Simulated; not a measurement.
# 67P₂O₅–33MgO (mol %) glass: how the network is joined

A 67P₂O₅–33MgO (mol %) glass at 2.19 g/cm³. 80 atoms were melted at 4000 K with the pair potential of Pedone and co-workers (2006) and cooled to 300 K at 25 K/ps; the structure is a snapshot at 300 K.

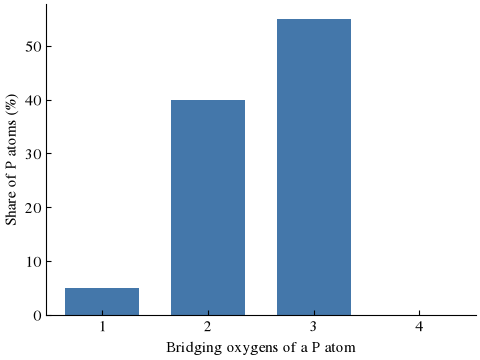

All 20 P atoms have four oxygen neighbours. Bonds to Mg aren't counted here. An oxygen bridges where it is bound to two or more P atoms: 25 of the 55 oxygens do, 30 hang on one such atom. On average a P atom has 2.50 bridging oxygens. Neighbouring units (each a P atom with its oxygens) share one corner each, never an edge.

Unless a measurement is named, the values are calculated.

The run (SCF and DOS, PBE, MgP4O11, 80 atoms, k-mesh 1×1×1, cutoff 420 eV) took 12 s on 4 threads of Intel Xeon 6975P-C (Granite Rapids), shared host.
